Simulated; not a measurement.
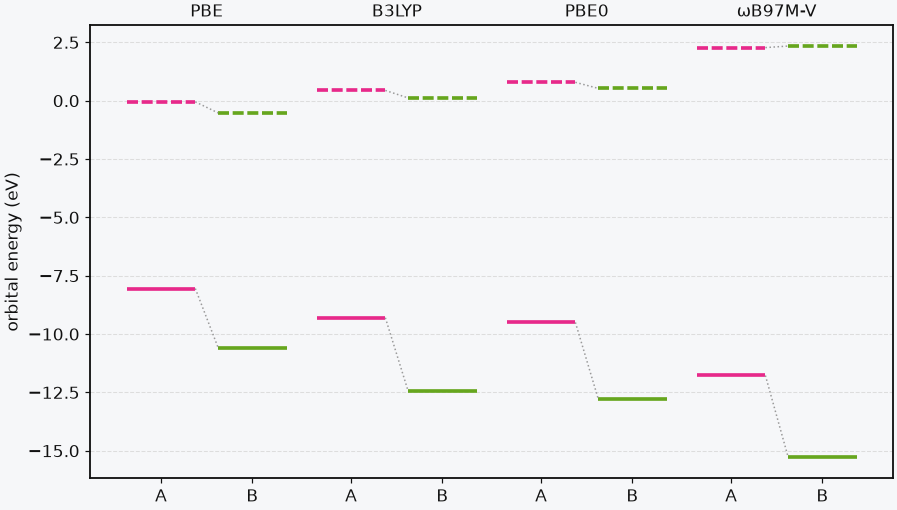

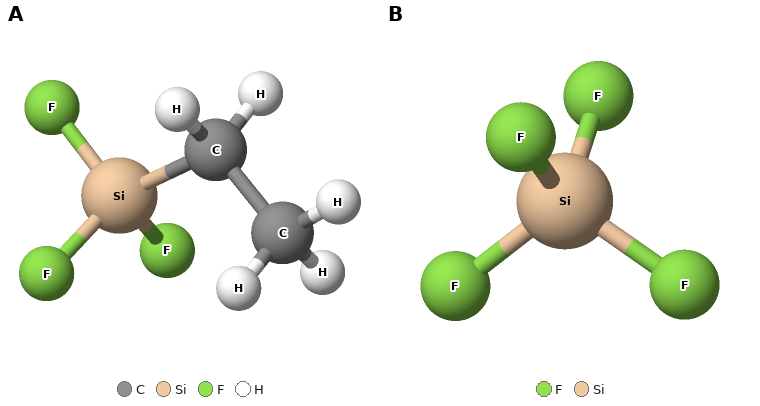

One change: A, C₂H₅F₃Si (SMILES CC[Si](F)(F)F), becomes B, SiF₄ (SMILES F[Si](F)(F)F). C₂H₅ on Si is replaced by F. HOMO (solid) and LUMO (dashed) computed in def2-TZVPP at PBE0-D4/def2-TZVP geometries, both minima by their frequencies, gas phase. Empty levels above zero depend strongly on the basis.

### What does the change do to HOMO and LUMO?

PBE: the HOMO falls by 2.53 eV, the LUMO falls by 0.47 eV, and the separation goes from 8.00 to 10.06 eV. B3LYP: the HOMO falls by 3.14 eV, the LUMO falls by 0.32 eV, and the separation goes from 9.74 to 12.56 eV. PBE0: the HOMO falls by 3.27 eV, the LUMO falls by 0.26 eV, and the separation goes from 10.29 to 13.30 eV. ωB97M-V: the HOMO falls by 3.51 eV, the LUMO rises by 0.07 eV, and the separation goes from 14.05 to 17.62 eV.

### Do the functionals agree on the effect?

Not on every direction; the HOMO shift lies between −3.51 and −2.53 eV and the LUMO shift between −0.47 and 0.07 eV, while the separations themselves differ by up to 7.6 eV between functionals.
